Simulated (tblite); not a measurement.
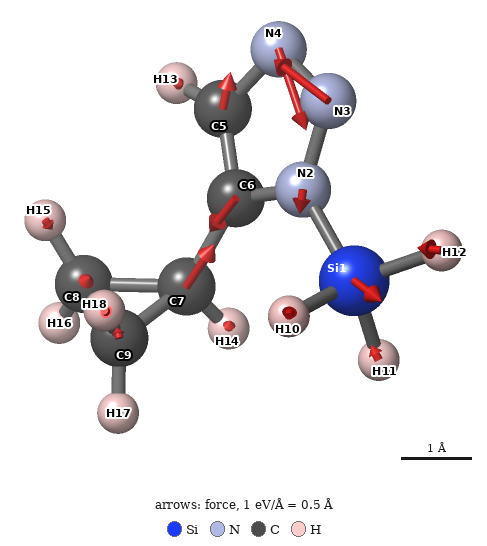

Starting geometry of C$_{5}$H$_{9}$N$_{3}$Si with the computed forces as red arrows. A ball-and-stick model, seen at a tilt.

Computed with GFN2-xTB geometry optimisation, gas phase (tblite). 

> Is this structure relaxed? If not, where do the atoms go?

It isn't relaxed: the largest force vector, on N4, is 2.64 eV/Å. The final displacements have little in common with the starting forces (cosine between the two patterns 0.09). The energy falls by 42.2 kJ/mol in 152 geometry steps. The atom that moves furthest after the best rigid fit is H18 (1.72 Å). Largest moves by element: H 1.72 Å, C 0.90 Å, Si 0.57 Å, N 0.38 Å. Near-neighbour distances that change, for instance: C6–C7 1.551 → 1.461 Å, N3–N4 1.333 → 1.270 Å, Si1–H12 1.503 → 1.451 Å, Si1–H10 1.485 → 1.464 Å. Among the angles between lasting bonds that change: N2–Si1–H12 112.1° → 103.5°, H11–Si1–H12 107.4° → 114.3°, Si1–N2–C6 126.4° → 133.0°. Among other motions, torsion angles change about C6–C7 by about 75°.

Timing: the GFN2-xTB geometry optimisation behind this (18 atoms in its input) took 1.8 s of wall time on one thread of Arm Neoverse N1, with a peak memory of 0.18 GiB. The host was shared, so the time is rough.
